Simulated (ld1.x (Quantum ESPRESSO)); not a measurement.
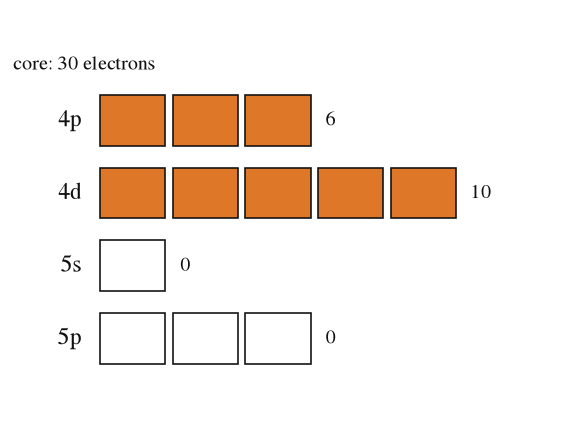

The valence shells of the reference configuration: a box for each of the 2l + 1 orbitals, shaded by the share of the shell that is filled, with the electron count at the right.

## Run report: Pd, pseudopotential generation (part 1 of 2)

Palladium (Pd, Z = 46), core [Ar] 3d10 4s2, reference valence 4p6 4d10 5s0 5p0, valence charge 16. Computed at this level: PAW potential, LDA (PZ), scalar-relativistic, made with ld1.x (Quantum ESPRESSO) 7.5.

**Output**
```
     Program LD1 v.7.5
     --------------------------- All-electron run ----------------------------

     Pd
     scalar relativistic calculation

     atomic number is 46.00
     dft =PZ   lsd =0 sic =0 latt =0  beta=0.20 tr2=1.0E-14
     Exchange-correlation= PZ
                           (   1   1   0   0   0   0   0)
     mesh =1235 r(mesh) =  99.12271 a.u. xmin = -7.00 dx = 0.01250
     1 Ry =  13.60569312 eV, c = 137.03599908

     n l     nl                  e(Ry)          e(Ha)          e(eV)
     1 0     1S 1( 2.00)     -1773.9483      -886.9741    -24135.7958
     2 0     2S 1( 2.00)      -259.0643      -129.5322     -3524.7496
     2 1     2P 1( 6.00)      -232.4225      -116.2113     -3162.2694
     3 0     3S 1( 2.00)       -46.6700       -23.3350      -634.9781
     3 1     3P 1( 6.00)       -37.9127       -18.9564      -515.8290
     4 0     4S 1( 2.00)        -6.2796        -3.1398       -85.4386
     4 1     4P 1( 6.00)        -3.7751        -1.8876       -51.3634
     3 2     3D 1(10.00)       -23.9579       -11.9790      -325.9644
     4 2     4D 1(10.00)        -0.3169        -0.1585        -4.3119
     5 0     5S 1( 0.00)        -0.2660        -0.1330        -3.6188
     5 1     5P 1( 0.00)        -0.0264        -0.0132        -0.3589

     final scf error:  3.8E-15 reached in  21 iterations

     Etot =  -10082.261635 Ry,   -5041.130817 Ha, -137176.157790 eV

     Ekin =   10455.016190 Ry,    5227.508095 Ha,  142247.741872 eV
     Encl =  -24372.667234 Ry,  -12186.333617 Ha, -331607.030971 eV
     Eh   =    4113.580269 Ry,    2056.790135 Ha,   55968.110777 eV
     Exc  =    -278.190860 Ry,    -139.095430 Ha,   -3784.979469 eV

     normalization and overlap integrals

     s(1S/1S) =  1.000000  <r> =   0.0319  <r2> =    0.0014  r(max) =   0.0207
     s(2S/2S) =  1.000000  <r> =   0.1385  <r2> =    0.0226  r(max) =   0.1175
     s(2P/2P) =  1.000000  <r> =   0.1207  <r2> =    0.0178  r(max) =   0.0938
     s(3S/3S) =  1.000000  <r> =   0.3800  <r2> =    0.1652  r(max) =   0.3443
     s(3P/3P) =  1.000000  <r> =   0.3792  <r2> =    0.1671  r(max) =   0.3358
     s(4S/4S) =  1.000000  <r> =   0.9458  <r2> =    1.0156  r(max) =   0.8469
     s(4P/4P) =  1.000000  <r> =   1.0435  <r2> =    1.2525  r(max) =   0.9129
     s(3D/3D) =  1.000000  <r> =   0.3579  <r2> =    0.1529  r(max) =   0.2819
     s(4D/4D) =  1.000000  <r> =   1.5916  <r2> =    3.2511  r(max) =   1.1012
     s(5S/5S) =  1.000000  <r> =   3.3534  <r2> =   13.1390  r(max) =   2.6415
     s(5P/5P) =  1.000000  <r> =   5.9576  <r2> =   44.9683  r(max) =   4.0913

     ------------------------ End of All-electron run ------------------------

     --------------------- Generating PAW atomic setup --------------------

      Generating local potential from pseudized AE potential:
      Matching radius rcloc =   1.5000

      Local pseudo, rcloc= 1.486 Estimated cut-off energy=    11.54 Ry

      Computing core charge for nlcc:

       r > 1.41 : true rho core
       r < 1.41 : rho core = a sin(br)/r    a=   1.25  b=   1.93

      Integrated core pseudo-charge :   1.14
      Wfc-us  5S rcutus= 2.847  Estimated cut-off energy=     5.59 Ry
      Wfc-us  5S rcutus= 2.847  Estimated cut-off energy=    10.39 Ry
      Wfc-us  4P rcutus= 1.727  Estimated cut-off energy=    28.74 Ry
      Wfc-us  5P rcutus= 1.727  Estimated cut-off energy=    53.26 Ry
      Wfc-us  4D rcutus= 2.109  Estimated cut-off energy=    26.23 Ry
      Wfc-us  4D rcutus= 2.109  Estimated cut-off energy=    41.14 Ry

     Required augmentation: PSQ   radius:    1.600000

     Q pseudized with Bessel functions
     Expected ecutrho=     174.4625 due to l1=  1   l2=  2

     Estimated PAW energy = -441.512305 Ryd

     The PAW screened D coefficients
     1.23870     1.47516     0.00000     0.00000     0.00000     0.00000
     1.47516     1.82232     0.00000     0.00000     0.00000     0.00000
     0.00000     0.00000    -0.63688     0.52779     0.00000     0.00000
     0.00000     0.00000     0.52779     0.10095     0.00000     0.00000
     0.00000     0.00000     0.00000     0.00000    -0.46483    -0.17253
     0.00000     0.00000     0.00000     0.00000    -0.17253    -0.12988

     The PAW descreened D coefficients (US)
     0.80948     0.95961     0.00000     0.00000     0.00000     0.00000
     0.95961     1.20751     0.00000     0.00000     0.00000     0.00000
     0.00000     0.00000     3.11237    -0.36337     0.00000     0.00000
     0.00000     0.00000    -0.36337    -0.59687     0.00000     0.00000
     0.00000     0.00000     0.00000     0.00000     2.96444     1.70985
     0.00000     0.00000     0.00000     0.00000     1.70985     1.38528

     ------------------- End of pseudopotential generation -------------------

     --------------------------- All-electron run ----------------------------

     Pd
     scalar relativistic calculation

     atomic number is 46.00
     dft = SLA  PZ   NOGX NOGC   lsd =0 sic =0 latt =0  beta=0.20 tr2=1.0E-14
     Exchange-correlation=  SLA  PZ   NOGX NOGC
                           (   1   1   0   0   0   0   0)
     mesh =1235 r(mesh) =  99.12271 a.u. xmin = -7.00 dx = 0.01250
     1 Ry =  13.60569312 eV, c = 137.03599908

     n l     nl                  e(Ry)          e(Ha)          e(eV)
     1 0     1S 1( 2.00)     -1773.9483      -886.9741    -24135.7958
     2 0     2S 1( 2.00)      -259.0643      -129.5322     -3524.7496
     2 1     2P 1( 6.00)      -232.4225      -116.2113     -3162.2694
     3 0     3S 1( 2.00)       -46.6700       -23.3350      -634.9781
     3 1     3P 1( 6.00)       -37.9127       -18.9564      -515.8290
     4 0     4S 1( 2.00)        -6.2796        -3.1398       -85.4386
     4 1     4P 1( 6.00)        -3.7751        -1.8876       -51.3634
     3 2     3D 1(10.00)       -23.9579       -11.9790      -325.9644
     4 2     4D 1(10.00)        -0.3169        -0.1585        -4.3119
     5 0     5S 1( 0.00)        -0.2660        -0.1330        -3.6188
     5 1     5P 1( 0.00)        -0.0264        -0.0132        -0.3589

     final scf error:  3.8E-15 reached in  21 iterations

     Etot =  -10082.261635 Ry,   -5041.130817 Ha, -137176.157790 eV

     Ekin =   10455.016190 Ry,    5227.508095 Ha,  142247.741872 eV
     Encl =  -24372.667234 Ry,  -12186.333617 Ha, -331607.030971 eV
     Eh   =    4113.580269 Ry,    2056.790135 Ha,   55968.110777 eV
     Exc  =    -278.190860 Ry,    -139.095430 Ha,   -3784.979469 eV

     normalization and overlap integrals

     s(1S/1S) =  1.000000  <r> =   0.0319  <r2> =    0.0014  r(max) =   0.0207
     s(2S/2S) =  1.000000  <r> =   0.1385  <r2> =    0.0226  r(max) =   0.1175
     s(2P/2P) =  1.000000  <r> =   0.1207  <r2> =    0.0178  r(max) =   0.0938
     s(3S/3S) =  1.000000  <r> =   0.3800  <r2> =    0.1652  r(max) =   0.3443
     s(3P/3P) =  1.000000  <r> =   0.3792  <r2> =    0.1671  r(max) =   0.3358
     s(4S/4S) =  1.000000  <r> =   0.9458  <r2> =    1.0156  r(max) =   0.8469
     s(4P/4P) =  1.000000  <r> =   1.0435  <r2> =    1.2525  r(max) =   0.9129
     s(3D/3D) =  1.000000  <r> =   0.3579  <r2> =    0.1529  r(max) =   0.2819
     s(4D/4D) =  1.000000  <r> =   1.5916  <r2> =    3.2511  r(max) =   1.1012
     s(5S/5S) =  1.000000  <r> =   3.3534  <r2> =   13.1390  r(max) =   2.6415
     s(5P/5P) =  1.000000  <r> =   5.9576  <r2> =   44.9683  r(max) =   4.0913

     ------------------------ End of All-electron run ------------------------

     Computing logarithmic derivative in   3.08832
     Computing logarithmic derivative in   3.08832
     Computing the partial wave expansion
     R is outside the sphere for l=    0 j= 0.00
     R is outside the sphere for l=    0 j= 0.00
     R is outside the sphere for l=    1 j= 0.00
     R is outside the sphere for l=    1 j= 0.00
     R is outside the sphere for l=    2 j= 0.00
     R is outside the sphere for l=    2 j= 0.00

     ---------------------- Testing the pseudopotential ----------------------

     Pd
     scalar relativistic calculation

     atomic number is 46.00   valence charge is 16.00
     dft = SLA  PZ   NOGX NOGC   lsd =0 sic =0 latt =0  beta=0.20 tr2=1.0E-14
     mesh =1235 r(mesh) =  99.12271 xmin = -7.00 dx = 0.01250

     n l     nl             e AE (Ry)        e PS (Ry)    De AE-PS (Ry)
     2 1     4P   1( 6.00)       -3.77514       -3.77514        0.00000
     3 2     4D   1(10.00)       -0.31692       -0.31692        0.00000
     1 0     5S   1( 0.00)       -0.26598       -0.26598        0.00000
     3 1     5P   1( 0.00)       -0.02638       -0.02640        0.00001

     eps = 6.2E-15  iter =  4

     Etot =  -10082.261635 Ry,   -5041.130817 Ha, -137176.157790 eV
     Etotps =  -441.512308 Ry,    -220.756154 Ha,   -6007.080971 eV

     Ekin =     284.479937 Ry,     142.239969 Ha,    3870.546727 eV
     Encl =    -619.872180 Ry,    -309.936090 Ha,   -8433.790658 eV
     Ehrt =     172.070794 Ry,      86.035397 Ha,    2341.142419 eV
     Ecxc =    -278.190859 Ry,    -139.095430 Ha,   -3784.979458 eV
     (Ecc =      -0.827293 Ry,      -0.413647 Ha,     -11.255895 eV)

     ---------------------- End of pseudopotential test ----------------------
```

**Output of the test run (extracts)**
```
     ---------------------- Testing the pseudopotential ----------------------

     Pd
     scalar relativistic calculation

     atomic number is 46.00   valence charge is 16.00
     dft =SLA  PZ   NOGX NOGC   lsd =0 sic =0 latt =0  beta=0.20 tr2=1.0E-14
     mesh =1235 r(mesh) =  99.12271 xmin = -7.00 dx = 0.01250

     n l     nl             e AE (Ry)        e PS (Ry)    De AE-PS (Ry)
     2 1     4P   1( 6.00)       -3.77514       -3.77514        0.00000
     3 2     4D   1(10.00)       -0.31692       -0.31692        0.00000
     1 0     5S   1( 0.00)       -0.26598       -0.26598        0.00000
     3 1     5P   1( 0.00)       -0.02638       -0.02640        0.00001

     eps = 6.2E-15  iter =  4

     Etot =  -10082.261635 Ry,   -5041.130817 Ha, -137176.157790 eV
     Etotps =  -441.512308 Ry,    -220.756154 Ha,   -6007.080971 eV

     Ekin =     284.479937 Ry,     142.239969 Ha,    3870.546727 eV
     Encl =    -619.872180 Ry,    -309.936090 Ha,   -8433.790658 eV
     Ehrt =     172.070794 Ry,      86.035397 Ha,    2341.142419 eV
     Ecxc =    -278.190859 Ry,    -139.095430 Ha,   -3784.979458 eV
     (Ecc =      -0.827293 Ry,      -0.413647 Ha,     -11.255895 eV)

     ---------------------- End of pseudopotential test ----------------------

     ---------------------- Testing the pseudopotential ----------------------

     Pd
     scalar relativistic calculation

     atomic number is 46.00   valence charge is 16.00
     dft =SLA  PZ   NOGX NOGC   lsd =0 sic =0 latt =0  beta=0.20 tr2=1.0E-14
     mesh =1235 r(mesh) =  99.12271 xmin = -7.00 dx = 0.01250

     n l     nl             e AE (Ry)        e PS (Ry)    De AE-PS (Ry)
     2 1     4P   1( 6.00)       -4.60334       -4.60387        0.00052
     3 2     4D   1( 9.00)       -1.09420       -1.09440        0.00020
     1 0     5S   1( 0.00)       -0.83649       -0.83653        0.00004
     3 1     5P   1( 0.00)       -0.46931       -0.46935        0.00004

     eps = 1.8E-15  iter = 16

     Etot =  -10081.571572 Ry,   -5040.785786 Ha, -137166.769000 eV
     Etotps =  -440.822166 Ry,    -220.411083 Ha,   -5997.691116 eV
     dEtot_ae =       0.690063 Ry
     dEtot_ps =       0.690142 Ry,   Delta E=      -0.000078 Ry

     Ekin =     284.099281 Ry,     142.049640 Ha,    3865.367628 eV
     Encl =    -606.945214 Ry,    -303.472607 Ha,   -8257.910330 eV
     Ehrt =     159.514239 Ry,      79.757119 Ha,    2170.301780 eV
     Ecxc =    -277.490471 Ry,    -138.745236 Ha,   -3775.450194 eV
     (Ecc =      -0.827293 Ry,      -0.413647 Ha,     -11.255895 eV)

     ---------------------- End of pseudopotential test ----------------------

     ---------------------- Testing the pseudopotential ----------------------

     Pd
     scalar relativistic calculation

     atomic number is 46.00   valence charge is 16.00
     dft =SLA  PZ   NOGX NOGC   lsd =0 sic =0 latt =0  beta=0.20 tr2=1.0E-14
     mesh =1235 r(mesh) =  99.12271 xmin = -7.00 dx = 0.01250

     n l     nl             e AE (Ry)        e PS (Ry)    De AE-PS (Ry)
     2 1     4P   1( 6.00)       -5.60258       -5.60399        0.00140
     3 2     4D   1( 8.00)       -2.02678       -2.02742        0.00064
     1 0     5S   1( 0.00)       -1.51294       -1.51358        0.00064
     3 1     5P   1( 0.00)       -1.04520       -1.04600        0.00080

     eps = 3.4E-15  iter = 12

     Etot =  -10080.022147 Ry,   -5040.011074 Ha, -137145.688006 eV
     Etotps =  -439.272206 Ry,    -219.636103 Ha,   -5976.602830 eV
     dEtot_ae =       2.239488 Ry
     dEtot_ps =       2.240102 Ry,   Delta E=      -0.000614 Ry

     Ekin =     283.207856 Ry,     141.603928 Ha,    3853.239183 eV
     Encl =    -591.235105 Ry,    -295.617552 Ha,   -8044.163397 eV
     Ehrt =     145.317934 Ry,      72.658967 Ha,    1977.151217 eV
     Ecxc =    -276.562892 Ry,    -138.281446 Ha,   -3762.829834 eV
     (Ecc =      -0.827293 Ry,      -0.413647 Ha,     -11.255895 eV)

     ---------------------- End of pseudopotential test ----------------------

     ---------------------- Testing the pseudopotential ----------------------

     Pd
     scalar relativistic calculation

     atomic number is 46.00   valence charge is 16.00
     dft =SLA  PZ   NOGX NOGC   lsd =0 sic =0 latt =0  beta=0.20 tr2=1.0E-14
     mesh =1235 r(mesh) =  99.12271 xmin = -7.00 dx = 0.01250

     n l     nl             e AE (Ry)        e PS (Ry)    De AE-PS (Ry)
     2 1     4P   1( 6.00)       -6.72765       -6.72988        0.00223
     3 2     4D   1( 7.00)       -3.07666       -3.07734        0.00068
     1 0     5S   1( 0.00)       -2.27029       -2.27253        0.00224
     3 1     5P   1( 0.00)       -1.71321       -1.71643        0.00322

     eps = 2.2E-15  iter = 18

     Etot =  -10077.479460 Ry,   -5038.739730 Ha, -137111.092985 eV
     Etotps =  -436.728515 Ry,    -218.364258 Ha,   -5941.994153 eV
     dEtot_ae =       4.782175 Ry
     dEtot_ps =       4.783793 Ry,   Delta E=      -0.001618 Ry

     Ekin =     281.648350 Ry,     140.824175 Ha,    3832.021012 eV
     Encl =    -573.296272 Ry,    -286.648136 Ha,   -7800.093146 eV
     Ehrt =     130.377797 Ry,      65.188898 Ha,    1773.880295 eV
     Ecxc =    -275.458389 Ry,    -137.729195 Ha,   -3747.802314 eV
     (Ecc =      -0.827293 Ry,      -0.413647 Ha,     -11.255895 eV)

     ---------------------- End of pseudopotential test ----------------------
```

(Continued in part 2.) Outcome of the run: generated, but the overlap operator is not positive, so unusable.

Timing: the run behind this took 1.5 s of wall time on one thread (processor not recorded).
